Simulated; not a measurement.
# Simulated STM of Fe(110)-(rectangular two-atom cell)-Tl, longbridge site, part 2 of 4

Aim: Tersoff-Hamann images and vacuum spectra of Fe(110)-(rectangular two-atom cell)-Tl, longbridge site.

Plane-wave DFT, PBE-D3(BJ), built-in PAW (the session's first sound run).

So far, work function, upper face (eV): step 2 (relaxing the slab) 4.26.

## Step 3: Band densities for the images

This step: plane-wave DFT, PBE-D3(BJ), built-in PAW; Tersoff-Hamann images.

In the Tersoff-Hamann model the current follows the density of the states between the Fermi level and the bias, at the tip's place. That density is a faint tail, so the mesh is dense, empty bands are added and converged tightly, and narrow windows give the spectrum.

input.yaml

```yaml
crystal:
  lattice:
    - [4.058792924, 0.0, 0.0]
    - [0.0, 2.87, 0.0]
    - [0.0, 0.0, 25.5214158449]
  atoms:
    - { symbol: Fe, position: [0.0, 0.0, 0.3330536226], spin: 2.5 }
    - { symbol: Fe, position: [0.5, 0.5, 0.3330536226], spin: 2.5 }
    - { symbol: Fe, position: [0.0, 0.5, 0.4125710159], spin: 2.5 }
    - { symbol: Fe, position: [0.5, 0.0, 0.4125710159], spin: 2.5 }
    - { symbol: Fe, position: [0.0, 0.0, 0.4897082991], spin: 2.5 }
    - { symbol: Fe, position: [0.5, 0.5, 0.4905300852], spin: 2.5 }
    - { symbol: Fe, position: [0.0, 0.5, 0.5651261202], spin: 2.5 }
    - { symbol: Fe, position: [0.5, 0.0, 0.5679671867], spin: 2.5 }
    - { symbol: Tl, position: [0.0, 0.0, 0.6617781753] }
magnetization:
  spin_polarized: true
kpoints:
  mp_grid: { grid: [16, 20, 1] }
hamiltonian:
  xc: pbe
  dispersion: d3bj
scf:
  occupations: { method: fermi_dirac, width: 0.05 }
  convergence: { dr2_threshold: 1.0e-09 }
  n_extra_bands: 20
efield:
  axis: 3
  dipole_correction: true
  ramp_position: 0.97
  ramp_width: 0.06
output:
  band_densities:
    - { e_range: [-0.05, 0] }
    - { e_range: [-0.4, 0] }
    - { e_range: [-1.2, 0] }
    - { e_range: [0, 0.05] }
    - { e_range: [0, 0.4] }
    - { e_range: [0, 1.2] }
    - { e_range: [-2.0, -1.8] }
    - { e_range: [-1.8, -1.6] }
    - { e_range: [-1.6, -1.4] }
    - { e_range: [-1.4, -1.2] }
    - { e_range: [-1.2, -1.0] }
    - { e_range: [-1.0, -0.8] }
    - { e_range: [-0.8, -0.6] }
    - { e_range: [-0.6, -0.4] }
    - { e_range: [-0.4, -0.2] }
    - { e_range: [-0.2, 0.0] }
    - { e_range: [0.0, 0.2] }
    - { e_range: [0.2, 0.4] }
    - { e_range: [0.4, 0.6] }
    - { e_range: [0.6, 0.8] }
    - { e_range: [0.8, 1.0] }
    - { e_range: [1.0, 1.2] }
    - { e_range: [1.2, 1.4] }
    - { e_range: [1.4, 1.6] }
    - { e_range: [1.6, 1.8] }
    - { e_range: [1.8, 2.0] }
  band_residual_tolerance: 0.0001
  dos: { projected: true, e_range: [-5, 4] }
  write_potential: true
  write_density: true
  volumetric_format: npy
```

On the command line:

```
$ dft run input.yaml --threads 4 --pin off --max-ram 12288MiB --backend cpu --events-out ev --progress --plain --runs-dir out
```

Numbers of over 12 decimals in the logs are rounded to 6 here.

The log of the run:

```text
Warning: the band count 91 (scf.n_extra_bands) hosts the net moment |M| = 20.0000 μB (N_el = 141) but caps the reachable moment at 2·n_bands − N_el = 41.0000 μB, below the 97 bands that the automatic rule leaves for it — a moment growing past the seed, or the majority channel's smearing tail, pins there with fewer empty majority states than that count leaves; raise or omit scf.n_extra_bands unless the cap is intended
[...]
Crystal: 9 atoms, lattice volume = 297.292 Å³
Basis set: ecut = 420 eV, 5809 PW (Γ)
Bands: 91, of which v1, the nominal top of the filled ones, is band 71 counted from 1 (70 counted from 0)
Symmetry: 4 space group operations
k-points: 99 of 320
[...]
Starting moments: Σ|m| = 20 μB on 8 of 9 sites
[...]
SCF iter   1: F=—  HF=-47285.584292 eV  |F-HF|=—  |Δ(HF+E_count)|=         —  Δρ=3.92e-2 (↑1.96e-2 ↓3.92e-2)  dr2=3.87e1  dr2_m=1.42e0  M=19.227 μB ∫|m|=19.467 μB  β_m=1.00  ethr=3.10e-3  p=0.000 e·Å  D=1.82e-6 V/Å  ΔV_dip=-0.00 eV  dr2_dipole=5.20e0  V_vac-E_F(+/−)=7.30/7.31 eV  ⟨swp⟩=9.5  Hψ=88681  notcnv=0  defer=88
[...]
SCF iter  18: F=-47287.390031 eV  HF=-47287.390031 eV  |F-HF|=1.96e-10  |Δ(HF+E_count)|=  3.64e-11  Δρ=1.02e-7 (↑9.01e-8 ↓1.02e-7)  dr2=8.76e-11  dr2_m=8.79e-12  M=19.554 μB ∫|m|=20.597 μB  ethr=1.00e-12  p=0.029 e·Å  D=1.77e-2 V/Å  ΔV_dip=-0.45 eV  dr2_dipole=4.65e-12  V_vac-E_F(+/−)=4.28/4.73 eV  ⟨swp⟩=2.6  Hψ=41118  notcnv=0
SCF 1 converged in 18 iterations: F = -47287.390031 eV  dr2 = 8.76e-11
[...]
NSCF: frozen V_eff on 96 k-points
efield: sawtooth ramp at fractional position 0.9700 (kept from the solve that this one continues, or follows in the run), width 0.0600; the density the first Hamiltonian is built on has a dipole p = 0.029 e·Å; the dipole correction subtracts the counter field D = 1.77e-2 V/Å, which shifts the + side's vacuum level by -0.45 eV against the − side's; the planar-averaged density in the ramp window peaks in size at 2.1e-5 e/Å³
SCF converged after 18 iterations
Magnetization: 19.5538 μB (80.2769 up, 60.7231 down)
Absolute magnetization: 20.5988 μB (∫|ρ↑−ρ↓|, with the PAW one-centre terms)
[...]
Per-site moments (μB) at R_I (Å): [(2.671557, 1.025266), (2.673346, 1.025266), (2.385015, 1.004911), (2.421911, 1.011915), (2.283014, 0.990341), (2.389153, 1.007464), (2.353086, 0.990341), (2.542116, 1.007464), (-0.020591, 1.177167)]
Free energy (F): -47287.390031 eV
[...]
Internal energy: -47287.312870 eV  (E = F + TS)
E sigma→0 (E₀):  -47287.351450 eV
Entropy (-TS):   -0.077161 eV (-8.573 meV/atom)
Fermi energy:    4.050252 eV
Dipole field:    D = 0.017750 V/Å  (p = 0.029163 e·Å, saw-weighted, corrected)
Work function:   Φ+ = 4.2780 eV   Φ− = 4.7310 eV
[...]
--- Band table (eV; the first three rows and the last of 198) ---
  k-point 0 ↑: bands = [... 67 lower, 2.9089, 2.9105, 2.9373, 3.0121, 3.0126, 3.0998, 3.2470, 3.2932, ... 16 higher]
  k-point 1 ↑: bands = [... 67 lower, 2.8980, 2.9133, 2.9250, 3.0097, 3.0262, 3.0646, 3.1014, 3.5343, ... 16 higher]
  k-point 2 ↑: bands = [... 67 lower, 2.8908, 2.8942, 2.9362, 3.0034, 3.0068, 3.0622, 3.1058, 3.4334, ... 16 higher]
  k-point 98 ↓: bands = [... 67 lower, 5.6093, 5.6424, 5.6765, 5.7168, 5.7264, 6.0801, 6.0882, 6.1379, ... 16 higher]
--- Band densities, each state counted as filled ---
  window                                       electrons  max residual (eV)  cut levels
  e_range: [-0.05, 0]                0.250000 + 0.196875             3.9e-6           0
  e_range: [-0.4, 0]                 2.903125 + 2.690625             3.9e-6           0
  e_range: [-1.2, 0]               12.450000 + 10.231250             4.4e-6           0
  e_range: [0, 0.05]                 0.168750 + 0.212500             3.1e-6           0
  e_range: [0, 0.4]                  0.909375 + 1.665625             9.7e-6           0
  e_range: [0, 1.2]                  2.181250 + 6.121875             3.3e-5           0
  e_range: [-2, -1.8]                1.159375 + 0.768750             2.9e-6           0
  e_range: [-1.8, -1.6]              1.634375 + 0.718750             2.9e-6           0
  e_range: [-1.6, -1.4]              1.993750 + 1.512500             2.9e-6           0
  e_range: [-1.4, -1.2]              2.837500 + 1.853125             3.0e-6           0
  e_range: [-1.2, -1]                3.768750 + 2.090625             2.9e-6           0
  e_range: [-1, -0.8]                3.134375 + 1.868750             2.8e-6           0
  e_range: [-0.8, -0.6]              1.487500 + 1.881250             2.8e-6           0
  e_range: [-0.6, -0.4]              1.156250 + 1.700000             2.8e-6           0
  e_range: [-0.4, -0.2]              1.415625 + 1.637500             2.8e-6           0
  e_range: [-0.2, 0]                 1.487500 + 1.053125             3.9e-6           0
  e_range: [0, 0.2]                  0.478125 + 0.781250             3.8e-6           0
  e_range: [0.2, 0.4]                0.431250 + 0.884375             9.7e-6           0
  e_range: [0.4, 0.6]                0.231250 + 0.868750             1.9e-5           0
  e_range: [0.6, 0.8]                0.381250 + 0.884375             3.3e-5           0
  e_range: [0.8, 1]                  0.362500 + 1.275000             2.8e-5           0
  e_range: [1, 1.2]                  0.296875 + 1.428125             2.9e-5           0
  e_range: [1.2, 1.4]                0.365625 + 1.818750             1.8e-5           0
  e_range: [1.4, 1.6]                0.200000 + 2.412500             1.4e-5           0
  e_range: [1.6, 1.8]                0.409375 + 2.556250             1.3e-5           0
  e_range: [1.8, 2]                  0.281250 + 2.618750             5.2e-6           0
```

Wall time 10 min (4 threads of Arm Neoverse V1, shared host); peak memory 4.8 GiB.

In the SCF lines HF is the Harris–Foulkes energy and dr2 the Hartree energy of the density residual, in eV; the loop may stop once dr2 is under the threshold and the program's other checks hold. Hψ counts applications of the Hamiltonian.

This step gave:

```yaml
energy_at_zero_smearing: -47287.3515 eV
total_moment: 19.55 μB
work_function_upper_face: 4.278 eV
work_function_lower_face: 4.731 eV
dipole_along_the_normal: 0.02916 e·Å
decay_constant_at_minus_0p05_v: 1.095 Å⁻¹
decay_constant_at_minus_0p4_v: 1.131 Å⁻¹
decay_constant_at_minus_1p2_v: 1.155 Å⁻¹
decay_constant_at_plus_0p05_v: 1.054 Å⁻¹
decay_constant_at_plus_0p4_v: 1.090 Å⁻¹
decay_constant_at_plus_1p2_v: 1.058 Å⁻¹
step_between_the_vacuum_levels: -0.4530 eV
```

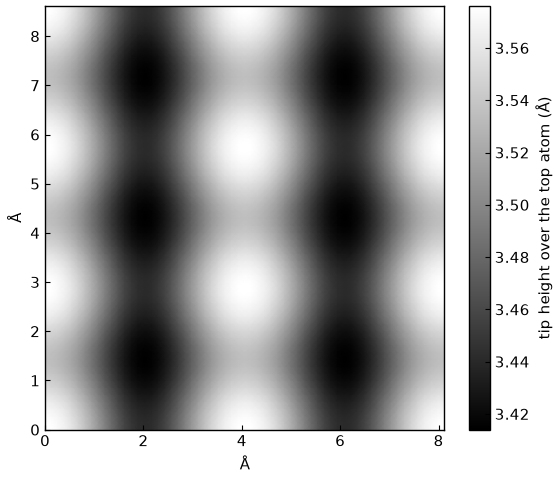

Tip height over the top atom over a1 and a2. Constant current at the density 6.026e-06 e/Å^3, sample bias +0.05 V, tip polarisation 0.4 along the up spin. The cell is repeated, with its origin at the lower left corner.

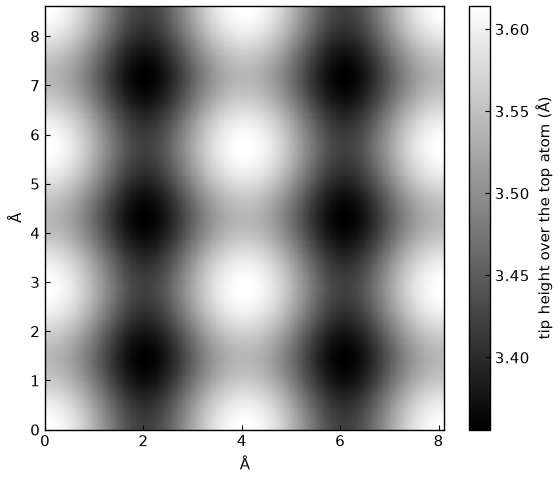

Tip height over the top atom over a1 and a2. Constant current at the density 4.547e-05 e/Å^3, sample bias +0.4 V. The cell is repeated, with its origin at the lower left corner.

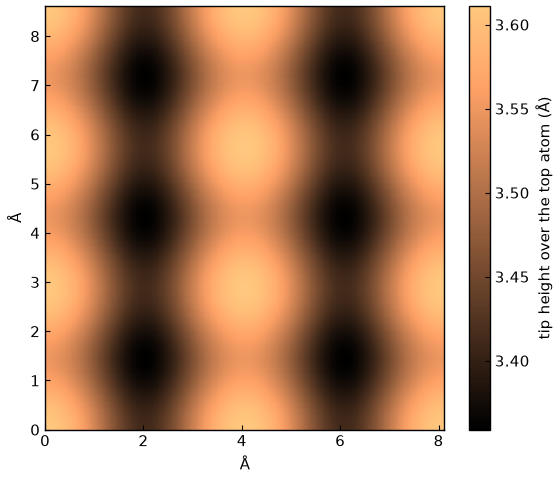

Tip height over the top atom over a1 and a2. Constant current at the density 4.675e-05 e/Å^3, sample bias +0.4 V, tip polarisation 0.4 along the up spin. The cell is repeated, with its origin at the lower left corner.

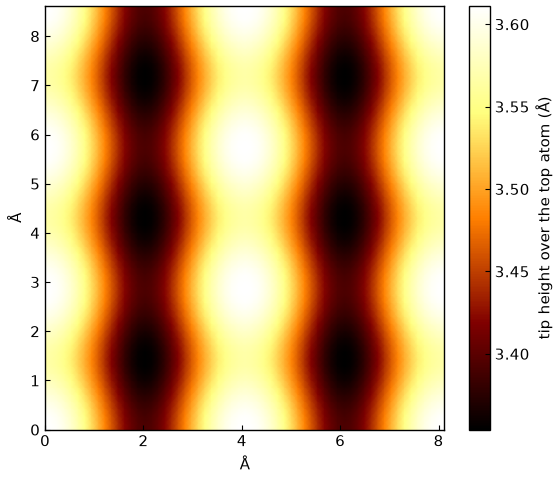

Tip height over the top atom over a1 and a2. Constant current at the density 5.799e-06 e/Å^3, sample bias -0.05 V, tip polarisation 0.4 along the up spin. The cell is repeated, with its origin at the lower left corner.

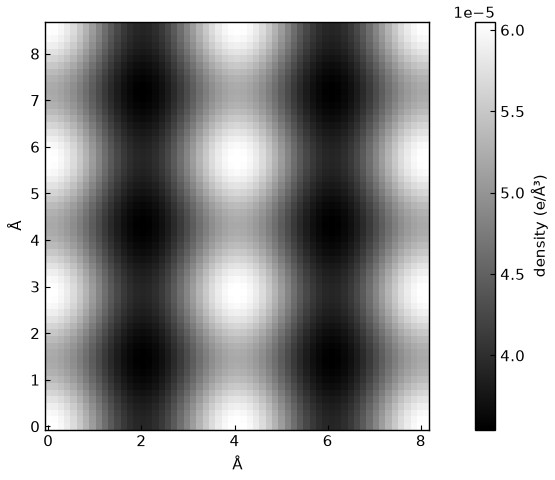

Density over a1 and a2. Constant height 3.5 Å over the top atom, sample bias +0.4 V, tip polarisation 0.4 along the up spin. The cell is repeated, with its origin at the lower left corner.

The local density of states 4 A over the top atom by energy, zero at the Fermi level; values in e/(Å³ eV):

| energy (eV) | mean over the cell | over Tl (atom 9) | over Fe (atom 7) |
| --- | --- | --- | --- |
| -1.90 | 8.8e-6 | 1.1e-5 | 1.0e-5 |
| -1.70 | 1.1e-5 | 1.5e-5 | 1.4e-5 |
| -1.50 | 1.5e-5 | 1.9e-5 | 1.7e-5 |
| -1.30 | 1.4e-5 | 2.1e-5 | 1.9e-5 |
| -1.10 | 2.0e-5 | 3.0e-5 | 2.7e-5 |
| -0.90 | 8.4e-5 | 1.1e-4 | 1.0e-4 |
| -0.70 | 4.0e-5 | 5.5e-5 | 5.0e-5 |
| -0.50 | 5.4e-5 | 6.9e-5 | 6.3e-5 |
| -0.30 | 4.7e-5 | 5.8e-5 | 5.3e-5 |
| -0.10 | 3.0e-5 | 3.9e-5 | 3.5e-5 |
| -0.03 | 3.5e-5 | 4.2e-5 | 3.9e-5 |
| 0.03 | 4.4e-5 | 5.0e-5 | 4.7e-5 |
| 0.10 | 3.0e-5 | 3.7e-5 | 3.3e-5 |
| 0.30 | 4.6e-5 | 5.7e-5 | 5.0e-5 |
| 0.50 | 4.0e-5 | 5.3e-5 | 4.7e-5 |
| 0.70 | 4.7e-5 | 6.1e-5 | 5.0e-5 |
| 0.90 | 6.3e-5 | 8.1e-5 | 7.0e-5 |
| 1.10 | 5.4e-5 | 6.7e-5 | 5.8e-5 |
| 1.30 | 8.0e-5 | 9.7e-5 | 8.7e-5 |
| 1.50 | 6.1e-5 | 6.8e-5 | 5.8e-5 |
| 1.70 | 1.3e-4 | 1.4e-4 | 1.3e-4 |
| 1.90 | 1.1e-4 | 1.2e-4 | 1.1e-4 |

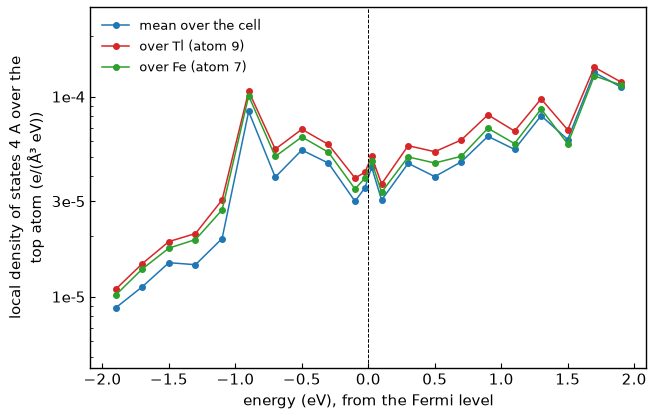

Local density of states 4 A over the top atom, plotted against energy.

The spin polarisation of the vacuum states at 4 A by energy, zero at the Fermi level:

| energy (eV) | mean over the cell | over Tl (atom 9) | over Fe (atom 7) |
| --- | --- | --- | --- |
| -1.90 | 0.224 | 0.464 | 0.428 |
| -1.70 | 0.653 | 0.733 | 0.700 |
| -1.50 | 0.782 | 0.799 | 0.787 |
| -1.30 | 0.367 | 0.315 | 0.260 |
| -1.10 | -0.0906 | -0.193 | -0.258 |
| -0.90 | -0.797 | -0.776 | -0.797 |
| -0.70 | -0.525 | -0.557 | -0.562 |
| -0.50 | -0.398 | -0.429 | -0.405 |
| -0.30 | -0.151 | -0.178 | -0.158 |
| -0.10 | 0.427 | 0.417 | 0.456 |
| -0.03 | 0.269 | 0.314 | 0.293 |
| 0.03 | -0.163 | -0.172 | -0.177 |
| 0.10 | -0.0349 | 0.0108 | 0.0324 |
| 0.30 | 0.128 | 0.0851 | 0.140 |
| 0.50 | 0.0432 | -0.00169 | 0.0739 |
| 0.70 | 0.295 | 0.171 | 0.237 |
| 0.90 | 0.412 | 0.335 | 0.414 |
| 1.10 | 0.179 | 0.124 | 0.209 |
| 1.30 | 0.441 | 0.389 | 0.458 |
| 1.50 | -0.0444 | -0.00654 | 0.0290 |
| 1.70 | 0.441 | 0.604 | 0.599 |
| 1.90 | -0.162 | -0.0970 | -0.127 |

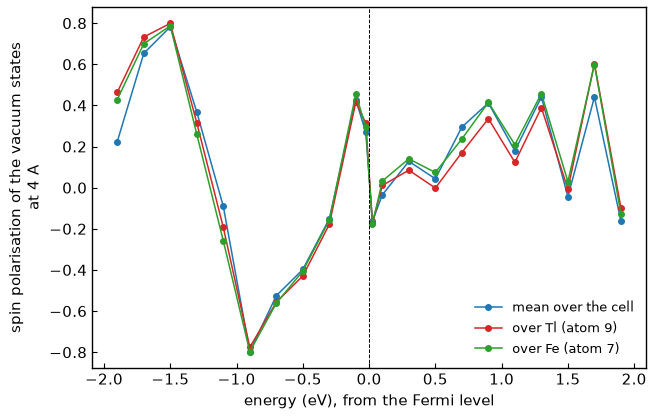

Spin polarisation of the vacuum states at 4 A against energy.

States from 0 to 1.2 eV. Table of planar mean of the window's density by height over the top atom:

| height over the top atom (Å) | planar mean of the window's density (e/Å³) |
| --- | --- |
| 1.50 | 0.00875 |
| 1.75 | 0.00560 |
| 2.00 | 0.00348 |
| 2.25 | 0.00212 |
| 2.50 | 0.00128 |
| 2.75 | 7.7e-4 |
| 3.00 | 4.6e-4 |
| 3.25 | 2.7e-4 |
| 3.50 | 1.6e-4 |
| 3.75 | 9.6e-5 |
| 4.00 | 5.6e-5 |
| 4.25 | 3.3e-5 |
| 4.50 | 1.9e-5 |
| 4.75 | 1.1e-5 |
| 5.00 | 6.7e-6 |
| 5.25 | 3.9e-6 |
| 5.50 | 2.3e-6 |
| 5.75 | 1.3e-6 |
| 6.00 | 7.8e-7 |
| 6.25 | 4.6e-7 |
| 6.50 | 2.7e-7 |
| 6.75 | 1.6e-7 |
| 7.00 | 9.2e-8 |

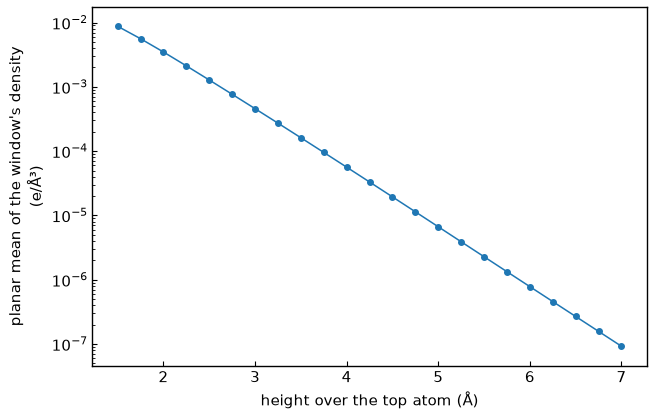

Planar mean of the window's density, plotted against height over the top atom.

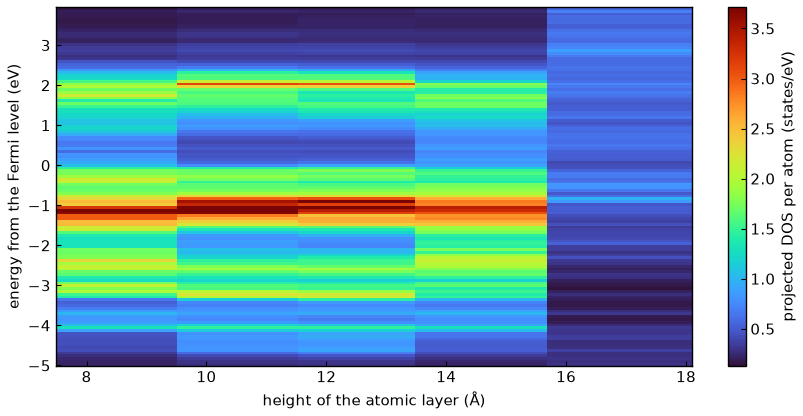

Projected DOS per atom over height of the atomic layer and energy from the Fermi level. Layers: Fe2 Fe2 Fe2 Fe2 Tl from below.

Site moment by atom:

| atom | site moment (μB) |
| --- | --- |
| Fe1 | 2.67 |
| Fe2 | 2.67 |
| Fe3 | 2.39 |
| Fe4 | 2.42 |
| Fe5 | 2.28 |
| Fe6 | 2.39 |
| Fe7 | 2.35 |
| Fe8 | 2.54 |
| Tl9 | -0.02 |

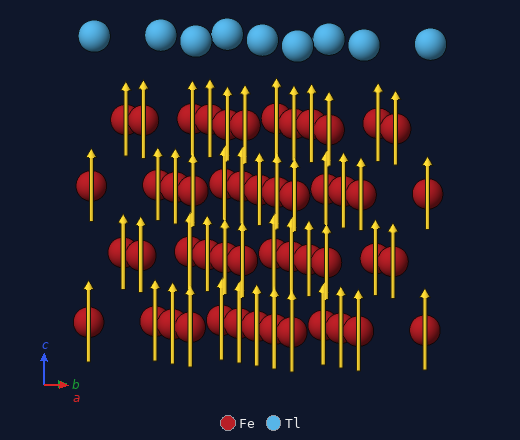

Site moment as arrows, the longest 2.67 μB. Up and down stand for the sign. Arrows give size and sign along the axis of quantisation, drawn up and down the page. 2×2×1 cells are drawn. Some periodic images of atoms are drawn too.

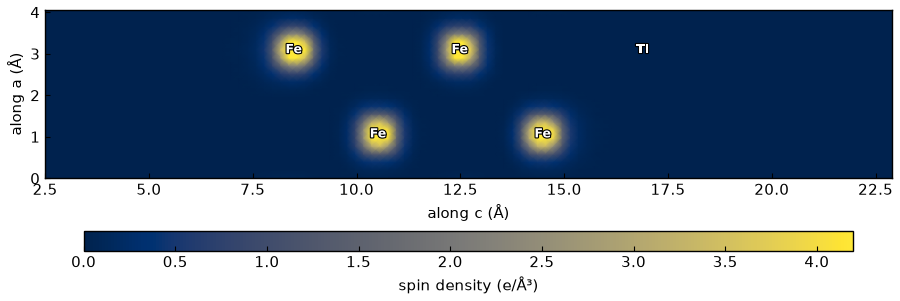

Spin density in the ca plane at fractional y = 0.000, with atoms of Fe and Tl within 0.2 Å of it. The map starts off the cell's origin, so that atoms lie inside it. The far vacuum is left out of the map.

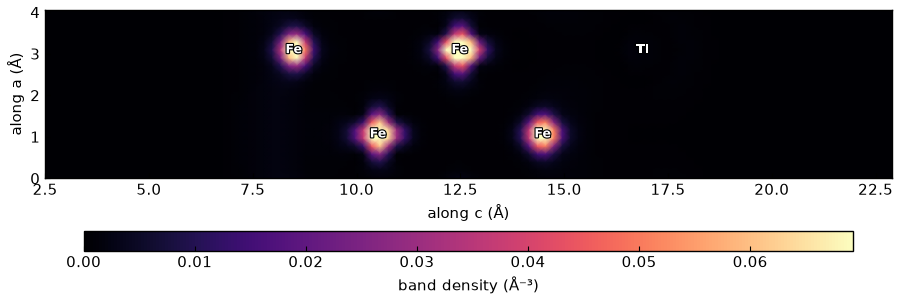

Band density in the ca plane at fractional y = 0.000, with atoms of Fe and Tl within 0.2 Å of it. The map starts off the cell's origin, so that atoms lie inside it. The far vacuum is left out of the map.

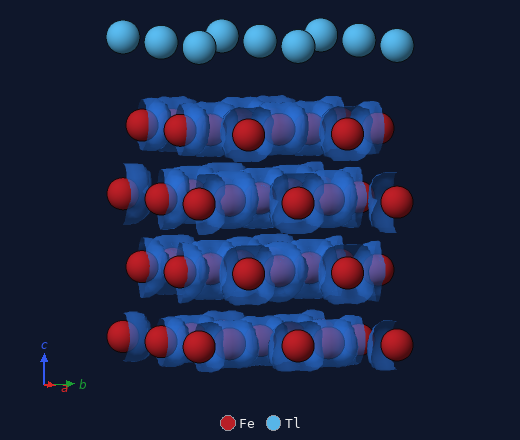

Surface of band density = 0.0044 Å⁻³, which holds about 70 % of the integral of its size. 2×2×1 cells are drawn.

(Continued in part 3 of 4.)

[Logs are printed without paths, hosts, clocks, repeated set-up lines and the standing remarks that a program may print on its own settings, such as how far it seeks lower states.]

[Hosts, paths, dates, database ids (printed as entryN), source tags and the programs' standing remarks are cut or masked in the printed files.]
